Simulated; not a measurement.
## Geometry relaxation, with input and output: CH6Si

CH6Si, computed with RKS revPBE-D4/def2-TZVP.

The input holds or restrains some coordinates. It belongs to a series of runs on one base structure; here: pulled along the bonds that form and break, towards end B. Figures and captions count atoms from 1; the log counts them from 0 in places.

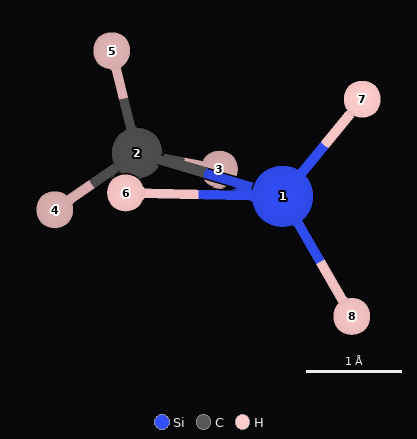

**Figure 1.** The input geometry (ball-and-stick view, seen at a tilt; atoms are numbered from 1 in the order of the input).

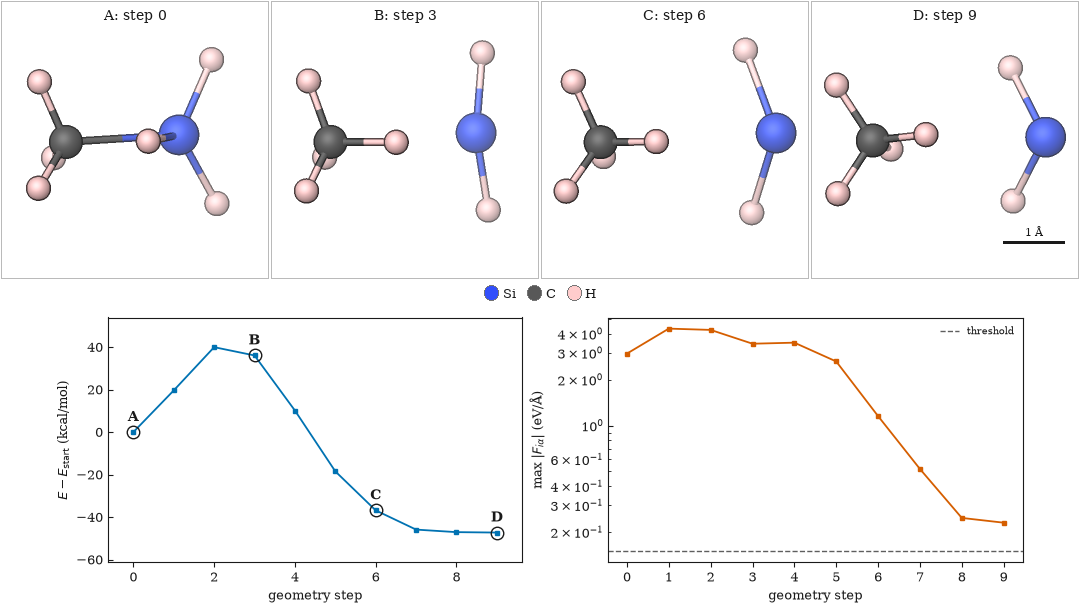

**Figure 2.** Frames of the restrained relaxation (ball-and-stick view, seen at a tilt) above the curves, on which the letters mark them (the first geometry is step 0 here and step 1 in the log).

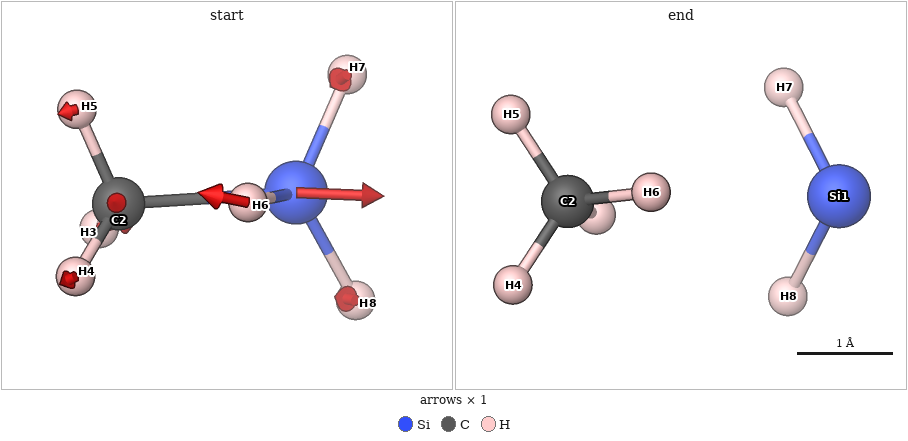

**Figure 3.** Before (left) and after (right) the restrained relaxation, at one scale (ball-and-stick view, seen at a tilt). The red arrows give the displacements, at true length. The largest move after the best rigid fit is that of Si1, 0.94 Å. By element the largest moves are Si 0.94 Å, H 0.58 Å, C 0.23 Å. Among the contacts that change: Si1–H6 1.660 → 2.659 Å, Si1–C2 2.070 → 3.065 Å, C2–H6 1.527 → 1.106 Å, Si1–H7 1.459 → 1.536 Å. New bonds form: C2–H6 (1.53 → 1.11 Å). Bonds break: Si1–C2 (2.07 → 3.07 Å), Si1–H6 (1.66 → 2.66 Å). Among the angles that change: H7–Si1–H8 109.5° → 91.7°. After 9 geometry steps the energy has fallen by 47.3 kcal/mol. The largest force component goes from 3 to 0.23 eV/Å. (Atoms are counted from 1 in the order of the input.)

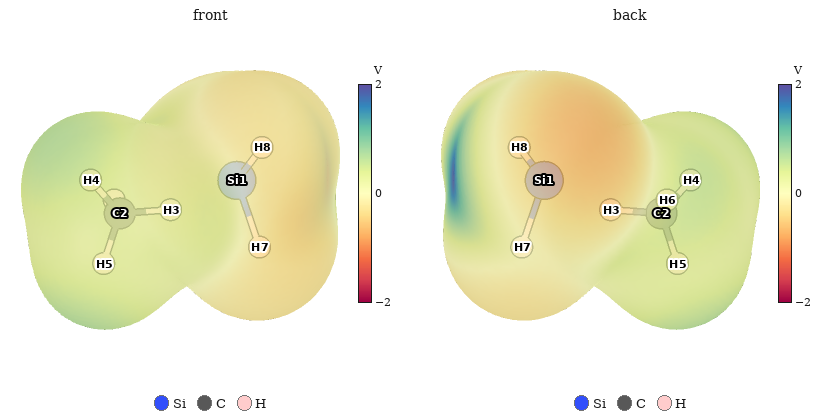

**Figure 4.** The molecular electrostatic potential painted on the density surface at 0.001 e/bohr³, seen at a tilt and from behind; the colour scale runs from red (negative) to blue (positive).

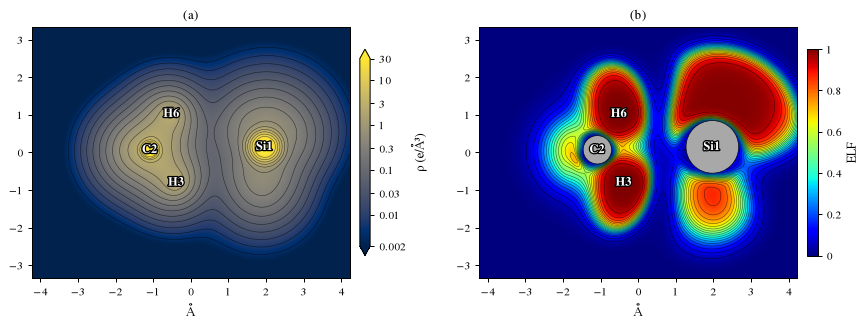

**Figure 5.** (a) electron density; (b) ELF on the plane of atoms H3, C2 and H6. Grey discs, where drawn, cover atomic cores. Atoms in the plane: Si, C and H. C–H (1.10 Å): ρ is about 1.9 e/Å³ halfway; the ELF climbs to about 1 towards the hydrogen, as it does in any bond to H; a covalent bond by its length.

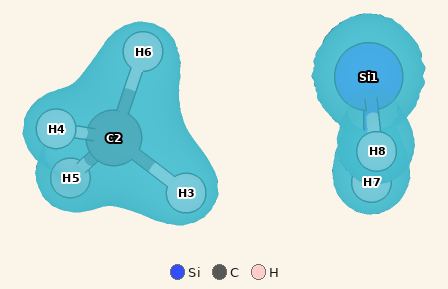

**Figure 6.** Isosurface of the total electron density at 0.6 e/Å³ (cyan), seen from the side. At this value the surface falls into two separate pieces. It is pinched off along the C···Si (3.07 Å) contacts. On the grid the lowest density along these lines, outside the cores, is 0.08 e/Å³ (C···Si, 3.07 Å), 1.8 e/Å³ (C–H, 1.10 Å) and 0.75 e/Å³ (Si–H, 1.54 Å).

The input and output of the run follow.

**Input**
```yaml
crystal:
  periodic: [false, false, false]
  atoms:
    - { symbol: Si, position_ang: [0.0, 0.0, 0.0] }
    - { symbol: C, position_ang: [1.1598, 0.0, 1.7145] }
    - { symbol: H, position_ang: [0.1602, -0.3092, 2.085] }
    - { symbol: H, position_ang: [1.9274, -0.7111, 2.085] }
    - { symbol: H, position_ang: [1.3918, 1.0203, 2.085] }
    - { symbol: H, position_ang: [1.6388, 0.0, 0.265] }
    - { symbol: H, position_ang: [-0.6877, 1.1914, -0.4862] }
    - { symbol: H, position_ang: [-0.6877, -1.1914, -0.4862] }
basis:
  gaussian: { orbitals: def2-TZVP }
hamiltonian:
  xc: revpbe
  dispersion: d4
relax:
  f_tol: 0.15
  max_steps: 25
  restrain:
    - { distance: [1, 5], at: 1.11, k: 30.0 }
    - { distance: [0, 1], at: 3.07, k: 30.0 }
    - { distance: [0, 5], at: 2.66, k: 30.0 }
output:
  orbitals: {}
```

Launched with:
```bash
dft run input.yaml --threads 2 --pin off --max-ram 3072MiB --backend cpu --events-out ev --progress --plain --runs-dir out
```

**Log**
```
The last accepted step is kept in [file] (removed where the run ends without a failure and the disk answers)
Engine: dft, aarch64-unknown-linux-gnu
Functional definition: revPBE
  parameter kappa = 1.245
  parameter beta = 0.06672455060314922
  exchange = pbe_x(kappa = kappa, mu = beta*pi^2/3)
  correlation = pbe_c(beta = beta)
696 factors; their error is unknown
mean field evaluation 1: about -8997.4172 eV, gradient 6.2e1 eV
mean field evaluation 2: about -8974.4269 eV, gradient 9.5e1 eV
mean field evaluation 4: about -9006.2485 eV, gradient 1.3e1 eV
mean field evaluation 8: about -9006.9763 eV, gradient 1.4e-1 eV
mean field evaluation 16: about -9006.9598 eV, gradient 1.5e-4 eV
mean field -9006.95975775 eV, -330.9996659607 hartree, gradient 6.7e-5 eV, S^2 0.000000; 0 other end points of the search recorded, 0 dependent functions left out
the calculation of the forces begins
reference -9006.95980537 eV, -330.9996677107 hartree; 13, 13 occupied and 91, 91 virtual orbitals, 696 factors
relax step   1: F+E_penalty+E_count = -9007.30676724 eV  Δ(F+E_penalty+E_count) = +0.000e0 eV  max|allowed force component| = 2.967e0 eV/Å  E_restraint = 32.60248092 eV  max|allowed force component, restraints' pulls added| = 4.346e1 eV/Å  Δτ_max = 0.0000 Å  (27 SCF iters, accepted)
  distance C 1 - H 5 = 1.5266 Å
  distance Si 0 - C 1 = 2.0699 Å
  distance Si 0 - H 5 = 1.6601 Å
these checks for a lower state are left out or cut short: starts, cluster_reference, orbital_swaps, neighbouring_geometries, increment
696 factors; their error is unknown
mean field -9006.06114244 eV, -330.9666424571 hartree, gradient 5.5e-6 eV, S^2 0.000000; 0 other end points of the search recorded, 0 dependent functions left out
[... from here on the field's lines of each further geometry are left out, up to the last ...]
relax step   2: F+E_penalty+E_count = -9006.45630235 eV  Δ(F+E_penalty+E_count) = +8.505e-1 eV  max|allowed force component| = 4.328e0 eV/Å  E_restraint = 18.44109832 eV  max|allowed force component, restraints' pulls added| = 2.986e1 eV/Å  Δτ_max = 0.1949 Å  (37 SCF iters, accepted)
relax step   3: F+E_penalty+E_count = -9005.57405568 eV  Δ(F+E_penalty+E_count) = +8.822e-1 eV  max|allowed force component| = 4.245e0 eV/Å  E_restraint = 8.06292448 eV  max|allowed force component, restraints' pulls added| = 1.768e1 eV/Å  Δτ_max = 0.1949 Å  (38 SCF iters, accepted)
relax step   4: F+E_penalty+E_count = -9005.74331153 eV  Δ(F+E_penalty+E_count) = -1.693e-1 eV  max|allowed force component| = 3.445e0 eV/Å  E_restraint = 1.82708764 eV  max|allowed force component, restraints' pulls added| = 8.480e0 eV/Å  Δτ_max = 0.1949 Å  (33 SCF iters, accepted)
relax step   5: F+E_penalty+E_count = -9006.86668619 eV  Δ(F+E_penalty+E_count) = -1.123e0 eV  max|allowed force component| = 3.501e0 eV/Å  E_restraint = 0.09681404 eV  max|allowed force component, restraints' pulls added| = 4.168e0 eV/Å  Δτ_max = 0.1944 Å  (35 SCF iters, accepted)
relax step   6: F+E_penalty+E_count = -9008.10788234 eV  Δ(F+E_penalty+E_count) = -1.241e0 eV  max|allowed force component| = 2.635e0 eV/Å  E_restraint = 0.00728749 eV  max|allowed force component, restraints' pulls added| = 3.216e0 eV/Å  Δτ_max = 0.1950 Å  (36 SCF iters, accepted)
relax step   7: F+E_penalty+E_count = -9008.90372538 eV  Δ(F+E_penalty+E_count) = -7.958e-1 eV  max|allowed force component| = 1.153e0 eV/Å  E_restraint = 0.05697981 eV  max|allowed force component, restraints' pulls added| = 1.817e0 eV/Å  Δτ_max = 0.1949 Å  (28 SCF iters, accepted)
relax step   8: F+E_penalty+E_count = -9009.29598080 eV  Δ(F+E_penalty+E_count) = -3.923e-1 eV  max|allowed force component| = 5.189e-1 eV/Å  E_restraint = 0.01741058 eV  max|allowed force component, restraints' pulls added| = 1.138e0 eV/Å  Δτ_max = 0.1928 Å  (27 SCF iters, accepted)
relax step   9: F+E_penalty+E_count = -9009.34779184 eV  Δ(F+E_penalty+E_count) = -5.181e-2 eV  max|allowed force component| = 2.476e-1 eV/Å  E_restraint = 0.00055594 eV  max|allowed force component, restraints' pulls added| = 1.621e-1 eV/Å  Δτ_max = 0.1523 Å  (28 SCF iters, accepted)
the calculation of the forces begins
reference -9009.02239259 eV, -331.0754663931 hartree; 13, 13 occupied and 91, 91 virtual orbitals, 696 factors
relax step  10: F+E_penalty+E_count = -9009.35639216 eV  Δ(F+E_penalty+E_count) = -8.600e-3 eV  max|allowed force component| = 2.304e-1 eV/Å  E_restraint = 0.00056335 eV  max|allowed force component, restraints' pulls added| = 1.011e-1 eV/Å  Δτ_max = 0.0632 Å  (28 SCF iters, accepted)
  distance C 1 - H 5 = 1.1065 Å
  distance Si 0 - C 1 = 3.0650 Å
  distance Si 0 - H 5 = 2.6594 Å
696 factors; their error is unknown
mean field evaluation 96: about -9009.0222 eV, gradient 2.8e-1 eV
mean field -9009.02234463 eV, -331.0754646305 hartree, gradient 2.3e-5 eV, S^2 0.000000; 1 other end points of the search recorded, 0 dependent functions left out
the calculation of the forces begins
reference -9009.02239259 eV, -331.0754663931 hartree; 13, 13 occupied and 91, 91 virtual orbitals, 696 factors
Total energy: -9009.35644012 eV, -331.0877424135 hartree
Atom 0 at    -0.172345    -0.067834    -0.909975 Å, force     0.172584    -0.003924     0.037914 eV/Å
Atom 1 at     1.405261     0.032788     1.715916 Å, force    -0.030319     0.014422    -0.230432 eV/Å
Atom 2 at     0.325143    -0.169334     1.604904 Å, force     0.005949     0.003632     0.009351 eV/Å
Atom 3 at     1.859498    -0.807545     2.254184 Å, force    -0.001721    -0.005499     0.000872 eV/Å
Atom 4 at     1.527229     0.971764     2.268637 Å, force    -0.001495    -0.006840     0.000102 eV/Å
Atom 5 at     1.907792     0.130994     0.735025 Å, force    -0.059323    -0.007052     0.093704 eV/Å
Atom 6 at    -0.961369     1.056924    -0.223878 Å, force    -0.042447     0.014972     0.045848 eV/Å
Atom 7 at    -0.988607    -1.147756    -0.182714 Å, force    -0.043227    -0.009712     0.042642 eV/Å
Dipole moment:     0.083271     0.007963     0.177385 e Å
```

**Trajectory as extended XYZ (Å, eV, eV/Å), 10 frames, from step=1 to step=10**
```
8
Properties=species:S:1:pos:R:3:forces:R:3 step=1 energy=-9007.30677
Si    0.0000    0.0000    0.0000    2.9669   0.1249  -1.3472
C     1.1598    0.0000    1.7145   -2.2214   0.2713   2.4954
H     0.1602   -0.3092    2.0850    0.9024   0.0018   1.6745
H     1.9274   -0.7111    2.0850   -0.3230   0.0376  -0.9759
H     1.3918    1.0203    2.0850   -0.3202  -0.3646  -0.3373
H     1.6388    0.0000    0.2650   -1.1696  -0.0815  -2.3677
H    -0.6877    1.1914   -0.4862    0.1307   0.7190   0.3989
H    -0.6877   -1.1914   -0.4862    0.0342  -0.7084   0.4593
8
Properties=species:S:1:pos:R:3:forces:R:3 step=2 energy=-9006.45630
Si   -0.1548    0.0005   -0.1184    4.3281  -0.0447   0.5853
C     1.2176    0.0013    1.7550   -2.9461   0.4472   0.4204
H     0.1743   -0.3074    2.0934    1.3889   0.1795   0.3855
H     1.9351   -0.7173    2.0844    0.6492  -0.7081  -0.1418
H     1.3938    1.0231    2.0865    0.0745   0.1106  -0.0504
H     1.7313   -0.0005    0.3426   -2.0908  -0.0292  -0.9366
H    -0.6970    1.2085   -0.4909   -0.6591   2.2593  -0.1499
H    -0.6976   -1.2083   -0.4904   -0.7446  -2.2146  -0.1125
8
Properties=species:S:1:pos:R:3:forces:R:3 step=3 energy=-9005.57406
Si   -0.3050   -0.0005   -0.2426    4.2450  -0.1082   0.8525
C     1.2919    0.0051    1.7782   -3.1459   0.8052  -1.8376
H     0.1923   -0.3038    2.0856    1.7155   0.3087  -0.8193
H     1.9482   -0.7278    2.0888    1.5921  -1.5644   0.9603
H     1.3983    1.0270    2.0876    0.4678   0.5060   0.3329
H     1.7947   -0.0003    0.4555   -2.4529   0.0552   0.8614
H    -0.7081    1.2370   -0.4958   -1.1641   3.6681  -0.1616
H    -0.7095   -1.2366   -0.4953   -1.2576  -3.6706  -0.1886
8
Properties=species:S:1:pos:R:3:forces:R:3 step=4 energy=-9005.74331
Si   -0.4363   -0.0034   -0.3865    3.4453   0.0041  -0.3408
C     1.3686    0.0145    1.7734   -2.7322   0.4506  -3.1976
H     0.2220   -0.2970    2.0568    1.9332   0.3639  -1.3706
H     1.9750   -0.7519    2.1112    1.4219  -1.3734   1.6102
H     1.4097    1.0360    2.0950    0.7008   0.5086   0.6247
H     1.8280    0.0027    0.6047   -2.1292   0.1818   1.8438
H    -0.7306    1.3006   -0.4957   -1.2756   3.1715   0.4497
H    -0.7338   -1.3015   -0.4967   -1.3643  -3.3072   0.3806
8
Properties=species:S:1:pos:R:3:forces:R:3 step=5 energy=-9006.86669
Si   -0.4779   -0.0040   -0.5765    3.5007  -0.1013  -2.0995
C     1.4012    0.0189    1.7507   -1.9845  -0.3160  -0.3123
H     0.2793   -0.2866    2.0028    1.6032   0.2549  -1.2545
H     2.0002   -0.7784    2.1670    0.3837   0.0262   1.0710
H     1.4334    1.0448    2.1165    0.6794  -0.0301   0.4992
H     1.8251    0.0132    0.7232   -1.0678   0.1388  -0.3029
H    -0.7763    1.3922   -0.4586   -1.5484   0.8639   1.2222
H    -0.7824   -1.4001   -0.4630   -1.5662  -0.8363   1.1767
8
Properties=species:S:1:pos:R:3:forces:R:3 step=6 energy=-9008.10788
Si   -0.3952   -0.0064   -0.7531    2.6346  -0.0097  -2.0565
C     1.3924    0.0130    1.7613   -0.5935  -0.1439   0.0638
H     0.3242   -0.2827    1.9540    0.5216  -0.0133  -0.7965
H     2.0083   -0.7708    2.2133    0.1181   0.2935   0.7111
H     1.4594    1.0389    2.1405    0.4985  -0.1695   0.3701
H     1.8174    0.0173    0.7463   -0.7917   0.0685  -0.5520
H    -0.8483    1.4021   -0.3970   -1.1825  -0.4458   1.1365
H    -0.8556   -1.4114   -0.4032   -1.2052   0.4202   1.1236
8
Properties=species:S:1:pos:R:3:forces:R:3 step=7 energy=-9008.90373
Si   -0.2700   -0.0071   -0.9025    0.5937  -0.0079  -0.3044
C     1.3817    0.0088    1.7568    0.6201   0.0335   0.1187
H     0.3391   -0.2873    1.8994   -0.2209  -0.1548  -0.5455
H     2.0076   -0.7505    2.2555   -0.0913   0.3173   0.3716
H     1.4814    1.0263    2.1611    0.2438  -0.1987   0.1861
H     1.8319    0.0202    0.7458   -0.7202   0.0243  -0.3123
H    -0.9300    1.3403   -0.3238   -0.2074  -1.1535   0.2467
H    -0.9392   -1.3508   -0.3302   -0.2178   1.1399   0.2392
8
Properties=species:S:1:pos:R:3:forces:R:3 step=8 energy=-9009.29598
Si   -0.1996   -0.0146   -0.9182   -0.0139  -0.0016   0.1403
C     1.4137    0.0107    1.7318   -0.1002  -0.1812   0.2140
H     0.3376   -0.2849    1.7067    0.4318   0.0950  -0.0997
H     1.9668   -0.7288    2.3436   -0.2200   0.1356  -0.1825
H     1.4973    1.0034    2.1946   -0.0399  -0.0294  -0.0681
H     1.8936    0.0377    0.7366   -0.1819  -0.0024   0.0076
H    -0.9953    1.1705   -0.2607    0.0680  -0.5189  -0.0032
H    -1.0115   -1.1940   -0.2723    0.0561   0.5029  -0.0083
8
Properties=species:S:1:pos:R:3:forces:R:3 step=9 energy=-9009.34779
Si   -0.1511   -0.0503   -0.9201   -0.0670  -0.0126   0.2236
C     1.4095    0.0266    1.7172   -0.0142  -0.0135  -0.2476
H     0.3404   -0.2237    1.6007   -0.0068   0.0293   0.0144
H     1.8851   -0.7763    2.2929    0.0065  -0.0064   0.0156
H     1.4962    0.9910    2.2305   -0.0176  -0.0102   0.0100
H     1.9214    0.0971    0.7391   -0.0551   0.0036   0.0850
H    -0.9776    1.0309   -0.2026    0.0757   0.1466  -0.0460
H    -1.0213   -1.0953   -0.1956    0.0785  -0.1368  -0.0548
8
Properties=species:S:1:pos:R:3:forces:R:3 step=10 energy=-9009.35639
Si   -0.1723   -0.0678   -0.9100    0.1726  -0.0039   0.0379
C     1.4053    0.0328    1.7159   -0.0303   0.0144  -0.2304
H     0.3251   -0.1693    1.6049    0.0059   0.0036   0.0094
H     1.8595   -0.8075    2.2542   -0.0017  -0.0055   0.0009
H     1.5272    0.9718    2.2686   -0.0015  -0.0068   0.0001
H     1.9078    0.1310    0.7350   -0.0593  -0.0071   0.0937
H    -0.9614    1.0569   -0.2239   -0.0424   0.0150   0.0458
H    -0.9886   -1.1478   -0.1827   -0.0432  -0.0097   0.0426
```

**Results in brief**

```json
{"quantity": "outcome", "value": "converged under the restraints of the input"}
{"quantity": "total energy", "value": "−9009.3564 eV"}
{"quantity": "mean-field energy", "value": "−9009.0224 eV"}
{"quantity": "largest force (length of the vector) at the end, held atoms and coordinates included", "value": "0.233 eV/Å"}
{"quantity": "hardware", "value": "2 threads of Arm Neoverse V1, 24 GiB of memory available, shared host"}
{"quantity": "wall time", "value": "12 s (CPU time 23 s)"}
{"quantity": "peak memory", "value": "0.14 GiB"}
```
